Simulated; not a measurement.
# Neighbours in SnGe₇, shell by shell

SnGe₇ in the cubic space group P4̄3m, with a = 5.789 Å. The picture shows the structure after relaxing cell and atoms with PBEsol.

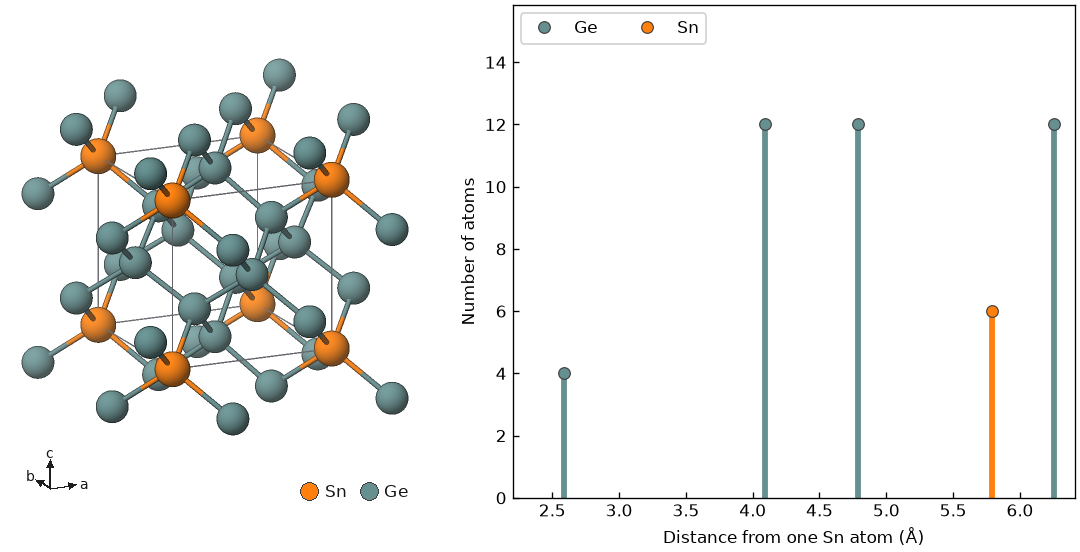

Counting outward from one Sn, the atoms come in shells: 4 Ge at 2.59 Å, 12 Ge at 4.09 Å, 12 Ge at 4.79 Å and 6 Sn at 5.79 Å. A pair distribution function has its peaks at these distances, each broadened by the atoms' motion. The nearest other Sn atoms lie 5.79 Å away, 2.23 times as far as the first shell.

| distance (Å) | element | atoms |
| --- | --- | --- |
| 2.591 | Ge | 4 |
| 4.093 | Ge | 12 |
| 4.786 | Ge | 12 |
| 5.789 | Sn | 6 |
| 6.253 | Ge | 12 |

The structure was constructed for the calculation and doesn't come from an experiment.

Measured cost: 22 s on 4 threads of Arm Neoverse V2, shared host (cell relaxation, PBEsol, SnGe7, 8 atoms, k-mesh 6×6×6, cutoff 420 eV).
